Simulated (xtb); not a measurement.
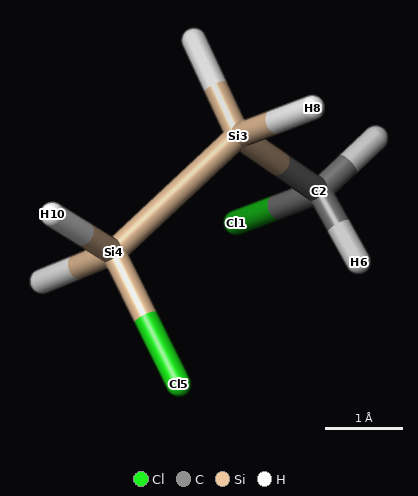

The structure as given in the input (stick view, seen at a tilt; atoms are numbered from 1 in the order of the input). Bond lengths as drawn: Cl–Si 2.03 Å, C–Cl 1.79 Å, C–H 1.09 Å, C–Si 1.92 Å, H–Si 1.46 to 1.47 Å and Si–Si 2.32 Å.

**Energy and gradient calculation, with input and output: CH$_{6}$Cl$_{2}$Si$_{2}$**

System: CH$_{6}$Cl$_{2}$Si$_{2}$, multiplicity 3.
Method: GFN2-xTB (xtb 6.7.1).

The geometry is that of the parent species in another charge or spin state. The geometry comes from this level: GFN2-xTB.

Input file (start.xyz):
```
11

Cl    -1.796380    -0.493340     1.652020
C     -0.184020     0.280040     1.680510
Si     0.839600    -0.413810     0.217410
Si    -0.275230    -0.019670    -1.779340
Cl    -0.551410     1.968920    -2.055170
H     -0.352980     1.352890     1.612460
H      0.248760     0.061970     2.654090
H      2.160920     0.220170     0.348490
H      1.011750    -1.845670     0.480150
H      0.500810    -0.484210    -2.931990
H     -1.601830    -0.627290    -1.878620
```

Hardware: 1 thread of Intel Xeon (Granite Rapids), 96 GiB of memory available, shared host.

Command:
```bash
xtb --uhf 2 --grad -P 1 -- start.xyz > start.out 2> xtb.err
```

Output:
```
* xtb version 6.7.1
   ID    Z sym.   atoms
    1   17 Cl     1, 5
    2    6 C      2
    3   14 Si     3, 4
    4    1 H      6-11

           -------------------------------------------------
          |                Calculation Setup                |
           -------------------------------------------------

          program call               : xtb --uhf 2 --grad -P 1 -- start.xyz
          coordinate file            : start.xyz
          omp threads                :                     1

           -------------------------------------------------
          |                 G F N 2 - x T B                 |
           -------------------------------------------------

      * Hamiltonian:
        H0-scaling (s, p, d)           1.850000    2.230000    2.230000
        zeta-weighting                 0.500000
      * Dispersion:
        s8                             2.700000
        a1                             0.520000
        a2                             5.000000
        s9                             5.000000
      * Repulsion:
        kExp                           1.500000    1.000000
        rExp                           1.000000
      * Coulomb:
        alpha                          2.000000
        third order                    shell-resolved
        anisotropic                    true
        a3                             3.000000
        a5                             4.000000
        cn-shift                       1.200000
        cn-exp                         4.000000
        max-rad                        5.000000

          ...................................................
          :                      SETUP                      :
          :.................................................:
          :  # basis functions                  50          :
          :  # atomic orbitals                  46          :
          :  # shells                           20          :
          :  # electrons                        32          :
          :  max. iterations                   250          :
          :  Hamiltonian                  GFN2-xTB          :
          :  restarted?                      false          :
          :  GBSA solvation                  false          :
          :  PC potential                    false          :
          :  electronic temp.          300.0000000     K    :
          :  accuracy                    1.0000000          :
          :  -> integral cutoff          0.2500000E+02      :
          :  -> integral neglect         0.1000000E-07      :
          :  -> SCF convergence          0.1000000E-05 Eh   :
          :  -> wf. convergence          0.1000000E-03 e    :
          :  Broyden damping             0.4000000          :
          :  net charge                          0          :
          :  unpaired electrons                  2          :
          ...................................................

 iter      E             dE          RMSdq      gap      omega  full diag
   1    -17.6213616 -0.176214E+02  0.739E+00    0.18       0.0  T
   2    -17.7131912 -0.918296E-01  0.424E+00    0.14       1.0  T
   3    -17.6921690  0.210222E-01  0.462E+00    0.19       1.0  T
   4    -17.7188967 -0.267276E-01  0.214E+00    0.20       1.0  T
   5    -17.7176686  0.122806E-02  0.213E+00    0.19       1.0  T
   6    -17.7233356 -0.566701E-02  0.840E-01    0.21       1.0  T
   7    -17.7255620 -0.222632E-02  0.351E-01    0.19       1.0  T
   8    -17.7254403  0.121667E-03  0.549E-01    0.20       1.0  T
   9    -17.7256095 -0.169160E-03  0.465E-01    0.20       1.0  T
  10    -17.7256264 -0.169828E-04  0.449E-01    0.20       1.0  T
  11    -17.7257291 -0.102677E-03  0.372E-01    0.21       1.0  T
  12    -17.7257907 -0.615338E-04  0.302E-01    0.21       1.0  T
  13    -17.7258125 -0.218194E-04  0.309E-01    0.21       1.0  T
  14    -17.7259129 -0.100406E-03  0.205E-01    0.23       1.0  T
  15    -17.7259032  0.965989E-05  0.132E-01    0.22       1.0  T
  16    -17.7259265 -0.232523E-04  0.133E-01    0.23       1.0  T
  17    -17.7259296 -0.313274E-05  0.401E-02    0.22       1.0  T
  18    -17.7259309 -0.133977E-05  0.641E-02    0.23       1.0  T
  19    -17.7259311 -0.137561E-06  0.303E-02    0.22       1.0  T
  20    -17.7259316 -0.485272E-06  0.209E-02    0.22       1.4  T
  21    -17.7259317 -0.111335E-06  0.136E-02    0.22       2.2  T
  22    -17.7259317 -0.650433E-07  0.883E-03    0.22       3.4  T
  23    -17.7259318 -0.231716E-07  0.149E-03    0.22      20.3  T
  24    -17.7259318 -0.182490E-08  0.118E-03    0.22      25.6  T
  25    -17.7259318 -0.299927E-09  0.101E-03    0.22      29.9  T
  26    -17.7259318 -0.195868E-09  0.581E-04    0.22      51.9  T
  27    -17.7259318 -0.773781E-10  0.251E-05    0.22    1202.9  T

   *** convergence criteria satisfied after 27 iterations ***

         #    Occupation            Energy/Eh            Energy/eV
      -------------------------------------------------------------
         1        2.0000           -1.0532117             -28.6593
       ...           ...                  ...                  ...
        11        2.0000           -0.4415928             -12.0164
        12        2.0000           -0.4386098             -11.9352
        13        2.0000           -0.4224407             -11.4952
        14        2.0000           -0.4134117             -11.2495
        15        2.0000           -0.4011496             -10.9158
        16        1.0000           -0.3782917             -10.2938
        17        0.9871           -0.2190769              -5.9614 (HOMO)
        18        0.0129           -0.2108339              -5.7371 (LUMO)
        19                         -0.1867886              -5.0828
        20                         -0.1720311              -4.6812
        21                         -0.1517526              -4.1294
        22                         -0.1448853              -3.9425
       ...                                ...                  ...
        46                          0.8298706              22.5819
      -------------------------------------------------------------
                  HL-Gap            0.0082429 Eh            0.2243 eV
             Fermi-level           -0.3023380 Eh           -8.2270 eV

 transition dipole moment (au) for excitation:          16          17
     X       Y       Z
  -0.0958   0.6709   0.2985  total (au/Debye):    0.741   1.882
 dE (eV)             :    4.332
 oscillator strength :  0.82315E-01

 SCC (total)                   0 d,  0 h,  0 min,  0.013 sec
 SCC setup                      ...        0 min,  0.000 sec (  0.621%)
 Dispersion                     ...        0 min,  0.000 sec (  0.273%)
 classical contributions        ...        0 min,  0.000 sec (  0.102%)
 integral evaluation            ...        0 min,  0.001 sec ( 10.269%)
 iterations                     ...        0 min,  0.007 sec ( 57.912%)
 molecular gradient             ...        0 min,  0.002 sec ( 17.945%)
 printout                       ...        0 min,  0.002 sec ( 12.817%)

         :::::::::::::::::::::::::::::::::::::::::::::::::::::
         ::                     SUMMARY                     ::
         :::::::::::::::::::::::::::::::::::::::::::::::::::::
         :: total energy             -17.628252551869 Eh    ::
         :: gradient norm              0.046036325874 Eh/a0 ::
         :: HOMO-LUMO gap              0.224301615754 eV    ::
         ::.................................................::
         :: SCC energy               -17.725906675266 Eh    ::
         :: -> isotropic ES            0.024638489205 Eh    ::
         :: -> anisotropic ES         -0.000767958906 Eh    ::
         :: -> anisotropic XC          0.001201370930 Eh    ::
         :: -> dispersion             -0.009033784218 Eh    ::
         :: repulsion energy           0.097654123397 Eh    ::
         :: add. restraining           0.000000000000 Eh    ::
         :: total charge               0.000000000015 e     ::
         :::::::::::::::::::::::::::::::::::::::::::::::::::::

           -------------------------------------------------
          |                Property Printout                |
           -------------------------------------------------

    * Orbital Energies and Occupations

         #    Occupation            Energy/Eh            Energy/eV
      -------------------------------------------------------------
         1        2.0000           -1.0532117             -28.6593
       ...           ...                  ...                  ...
         5        2.0000           -0.5878777             -15.9970
         6        2.0000           -0.5110637             -13.9068
         7        2.0000           -0.4987949             -13.5729
         8        2.0000           -0.4580396             -12.4639
         9        2.0000           -0.4565930             -12.4245
        10        2.0000           -0.4515978             -12.2886
        11        2.0000           -0.4415928             -12.0164
        12        2.0000           -0.4386098             -11.9352
        13        2.0000           -0.4224407             -11.4952
        14        2.0000           -0.4134117             -11.2495
        15        2.0000           -0.4011496             -10.9158
        16        1.0000           -0.3782917             -10.2938
        17        0.9871           -0.2190769              -5.9614 (HOMO)
        18        0.0129           -0.2108339              -5.7371 (LUMO)
        19                         -0.1867886              -5.0828
        20                         -0.1720311              -4.6812
        21                         -0.1517526              -4.1294
        22                         -0.1448853              -3.9425
        23                         -0.1341670              -3.6509
        24                         -0.0702121              -1.9106
        25                         -0.0668293              -1.8185
        26                         -0.0253951              -0.6910
        27                         -0.0212689              -0.5788
        28                          0.0140559               0.3825
       ...                                ...                  ...
        46                          0.8298706              22.5819
      -------------------------------------------------------------
                  HL-Gap            0.0082429 Eh            0.2243 eV
             Fermi-level           -0.3023380 Eh           -8.2270 eV

     #   Z          covCN         q      C6AA      α(0)
     1  17 Cl       0.987    -0.237   106.664    15.800
     2   6 C        3.609    -0.077    22.543     6.858
     3  14 Si       3.746     0.367   100.321    19.171
     4  14 Si       3.580     0.365   101.825    19.400
     5  17 Cl       0.804    -0.241   106.689    15.801
     6   1 H        0.925     0.047     2.361     2.403
     7   1 H        0.925     0.037     2.485     2.465
     8   1 H        0.916    -0.084     5.048     3.514
     9   1 H        0.918    -0.058     4.298     3.243
    10   1 H        0.918    -0.065     4.492     3.315
    11   1 H        0.919    -0.052     4.153     3.187

 Mol. C6AA /au·bohr⁶  :       3218.824905
 Mol. C8AA /au·bohr⁸  :     134466.793595
 Mol. α(0) /au        :         95.157692

Wiberg/Mayer (AO) data.
largest (>0.10) Wiberg bond orders for each atom

 ---------------------------------------------------------------------------
     #   Z sym  total        # sym  WBO       # sym  WBO       # sym  WBO
 ---------------------------------------------------------------------------
     1  17 Cl   1.022 --     2 C    0.950
     2   6 C    3.867 --     6 H    0.990     7 H    0.987     1 Cl   0.950
                             3 Si   0.798
     3  14 Si   3.548 --     8 H    0.880     4 Si   0.863     9 H    0.862
                             2 C    0.798
     4  14 Si   3.774 --     5 Cl   1.076     3 Si   0.863    11 H    0.861
                            10 H    0.859
     5  17 Cl   1.270 --     4 Si   1.076
     6   1 H    0.998 --     2 C    0.990
     7   1 H    0.998 --     2 C    0.987
     8   1 H    0.991 --     3 Si   0.880
     9   1 H    0.993 --     3 Si   0.862
    10   1 H    0.992 --     4 Si   0.859
    11   1 H    0.994 --     4 Si   0.861
 ---------------------------------------------------------------------------

Topologies differ in total number of bonds
Writing topology from bond orders to xtbtopo.mol

molecular dipole:
                 x           y           z       tot (Debye)
 q only:        1.101      -0.605      -0.356
   full:        0.648      -0.208       0.140       1.767
molecular quadrupole (traceless):
                xx          xy          yy          xz          yz          zz
 q only:       -0.206      -0.318       0.124       2.911       5.956       0.081
  q+dip:       -1.390      -0.396      -0.418       2.945       4.266       1.808
   full:       -0.474      -0.086      -2.850       3.014       3.821       3.324

           -------------------------------------------------
          | TOTAL ENERGY              -17.628252551869 Eh   |
          | GRADIENT NORM               0.046036325874 Eh/α |
          | HOMO-LUMO GAP               0.224301615754 eV   |
           -------------------------------------------------

------------------------------------------------------------------------
------------------------------------------------------------------------
 total:
 *  cpu-time:     0 d,  0 h,  0 min,  0.019 sec
 * ratio c/w:     1.000 speedup
 SCF:
 *  cpu-time:     0 d,  0 h,  0 min,  0.013 sec
 * ratio c/w:     1.000 speedup
```

Standard error:
```
normal termination of xtb
```

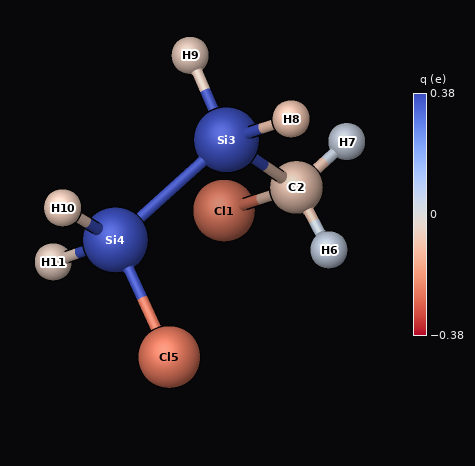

Mulliken charges, as the colour of each atom (ball-and-stick view, seen at a tilt; atoms are numbered from 1 in the order of the input). By element: Cl −0.24, C −0.08, Si +0.37 and H −0.08 to +0.05 e.

Summary:

```json
{"quantity": "outcome", "value": "converged"}
{"quantity": "electrons treated", "value": "32"}
{"quantity": "total energy", "value": "−17.628253 hartree"}
{"quantity": "dispersion energy", "value": "−0.009034 hartree"}
{"quantity": "basis functions", "value": "50"}
{"quantity": "largest force", "value": "1.408 eV/Å"}
{"quantity": "dipole moment", "value": "1.77 D"}
{"quantity": "peak memory", "value": "0.071 GiB"}
```
